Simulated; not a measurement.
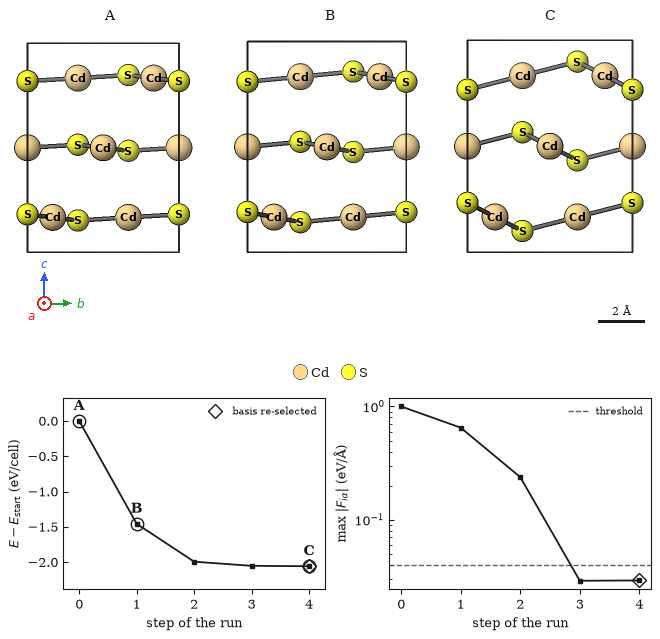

Frames of a relaxation of crystalline Cd₃S₂ (a generated structure, set up in R-3m) (coarse preliminary run), marked on the history of the run. The picture is a ball-and-stick view of the conventional cell (3 times the calculation's cell), seen along the a axis. Lengths and directions refer to the drawn axes.

The calculation used an electronic-structure code, DFT PBE, scalar-relativistic, plane waves, PAW. Settings: plane-wave cutoff 420 eV; k-point mesh 3 × 3 × 3; occupations gaussian; smearing width 0.1 eV; no spin polarisation; cell and atoms relaxed; force threshold 0.04 eV/Å; at most 70 steps.

Question: Describe the path.

Answer: The energy falls by 2.057 eV per cell of the calculation in 3 accepted moves (4 points after the start). Largest force component: 1 eV/Å at the start, 0.029 eV/Å at the end. Pressure: 13.13 GPa at the start and −0.21 GPa at the end. The SCF was repeated once at an unchanged geometry on a basis and grid sized afresh for the cell, which shifted the energy by 5.8 meV per cell of the calculation at most. The largest moves relative to the cell, 0.48 Å, are those of S atoms. Cd stays in place. Cell: a = b 7.724 → 8.412 Å (+8.9 %), c 9.230 → 9.359 Å (+1.4 %). Volume +20.3 %. Among the contacts that change: Cd–S 2.234 → 2.506 Å. Among the angles between lasting bonds that change: Cd–S–Cd 119.6° → 114.1°. The space group stays R-3m (No. 166). Energy changes below include the shifts from bases selected anew. From step 0 to 1: S atoms move most (0.09 Å), volume +10.9 %, energy −1.456 eV per cell of the calculation. From step 1 to 4: S atoms move most (0.39 Å), volume +8.5 %, energy −0.601 eV per cell of the calculation.

The PBE cell relaxation behind this (5 atoms in its input) took 16 s on one thread of Intel Xeon Platinum 8488C (Sapphire Rapids), with a peak memory of 0.47 GiB. Launch command: `dft run input.yaml --threads 1 --pin off --max-ram 2560MiB --backend cpu --events-out ev --progress --plain --runs-dir out`. The host was shared, so the time is rough. The program was a development build.
